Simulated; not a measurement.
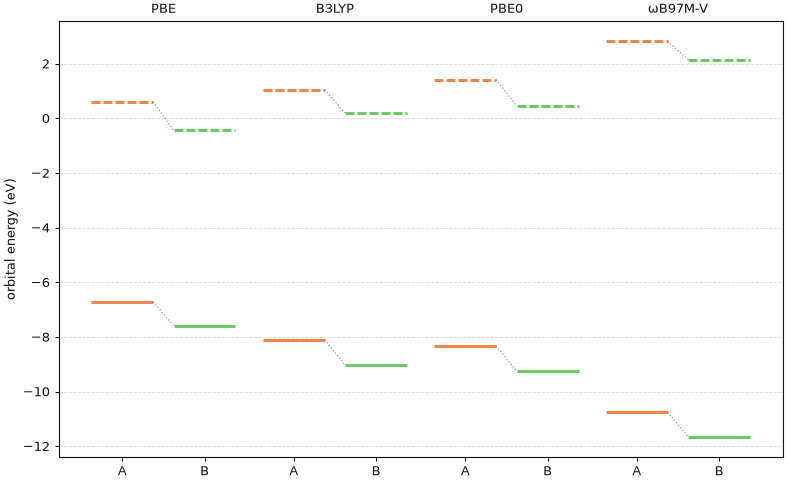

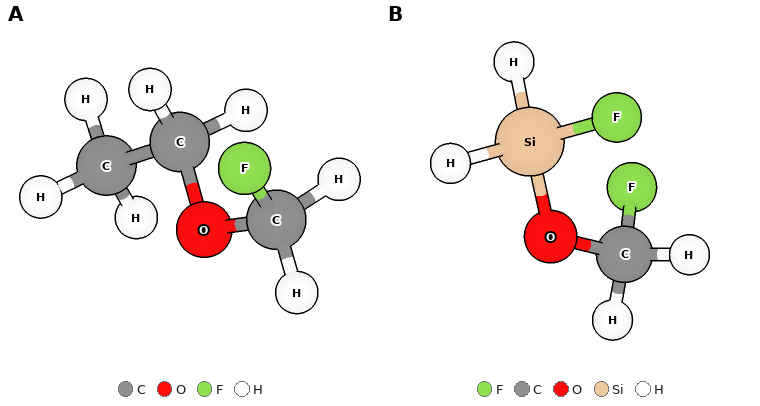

One change: A, C₃H₇FO (SMILES CCOCF), becomes B, CH₄F₂OSi (SMILES FCO[SiH2]F). C₂H₅ on O is replaced by SiH₂F (bound through Si). HOMO (solid) and LUMO (dashed) computed in def2-TZVPP at PBE0-D4/def2-TZVP geometries, both minima by their frequencies, gas phase. Empty levels above zero depend strongly on the basis.

What does the change do to HOMO and LUMO?

PBE: the HOMO falls by 0.87 eV, the LUMO falls by 1.05 eV, and the separation goes from 7.33 to 7.15 eV. B3LYP: the HOMO falls by 0.93 eV, the LUMO falls by 0.85 eV, and the separation goes from 9.15 to 9.23 eV. PBE0: the HOMO falls by 0.94 eV, the LUMO falls by 0.95 eV, and the separation goes from 9.73 to 9.72 eV. ωB97M-V: the HOMO falls by 0.92 eV, the LUMO falls by 0.68 eV, and the separation goes from 13.57 to 13.82 eV.

Do the functionals agree on the effect?

They agree on the direction for both levels; the HOMO shift lies between −0.94 and −0.87 eV and the LUMO shift between −1.05 and −0.68 eV, while the separations themselves differ by up to 6.7 eV between functionals.

Caveats: one conformer of each flexible molecule.
